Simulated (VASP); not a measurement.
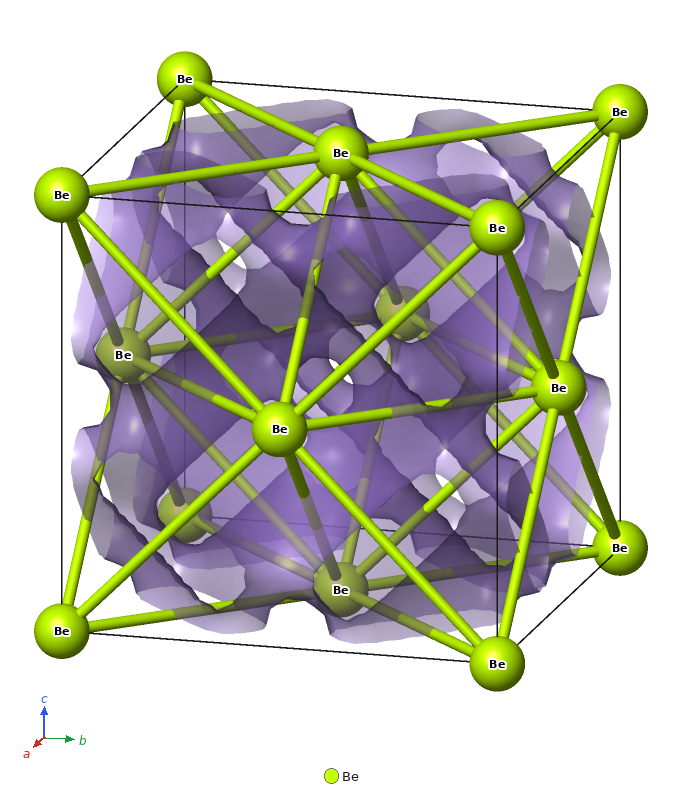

*Be. Isosurface of the electron localisation function at 0.55 (purple), seen slightly off an axis. Core shells and regions of very low density are left out. Sticks mark near contacts.*

Space group Fm-3m; a generated structure, not necessarily the stable one.

Theory: Kohn-Sham DFT of a periodic cell, PBE, VASP PAW PBE potentials, recommended (VASP 6.6.1).

In a PAW calculation such maps are meaningful between the atoms, not at the nuclei.

Q: Identify the bonds, lone pairs and shells in this picture.

A: The ELF exceeds this value in one network that runs through the whole crystal, counted in one cell of 4 atoms. Regions shared between cells count once. There are no localised bonds or lone pairs at this value. Profiles from the grid: Be–Be (2.24 Å): the ELF peaks at about 0.60 between the atoms.

Run time: the PBE single point behind this took 1.7 s on one MPI rank of Intel Xeon 6975P-C (Granite Rapids). Command: `mpirun -np 1 vasp_std > vasp.out`. The host was shared with other jobs, which can slow a run.
